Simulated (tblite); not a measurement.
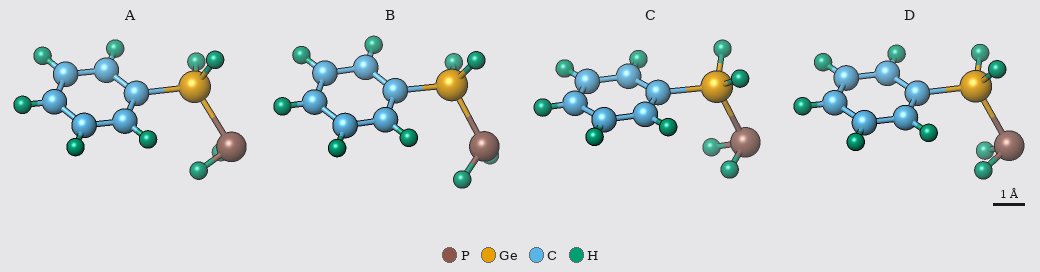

4 geometries from one relaxation of C₆H₉GeP, in shuffled order. A ball-and-stick model, seen from a free direction.

These are results of GFN2-xTB geometry optimisation, gas phase in tblite, not measurements. 

> Put them in the order of the run, from the start to the converged end.

B, A, D, C. They are steps 0, 39, 59, 96, at +20.8 kcal/mol, +0.97 kcal/mol, +0.41 kcal/mol relative to the last. The energy falls by 20.8 kcal/mol in 96 geometry steps. An H atom moves most after the best rigid fit: 1.28 Å. Largest moves by element: H 1.28 Å, P 0.70 Å, C 0.35 Å, Ge 0.21 Å. Near-neighbour distances that change, for instance: H–P 1.464 → 1.389 Å, C–Ge 1.900 → 1.967 Å, Ge–H 1.571 → 1.511 Å, Ge–H 1.548 → 1.512 Å. Bond angles that change, for instance: Ge–P–H 111.7° → 92.3°, H–P–H 110.8° → 92.1°, Ge–P–H 109.9° → 92.7°. Among other motions, torsion angles change about C–Ge by about 40°.
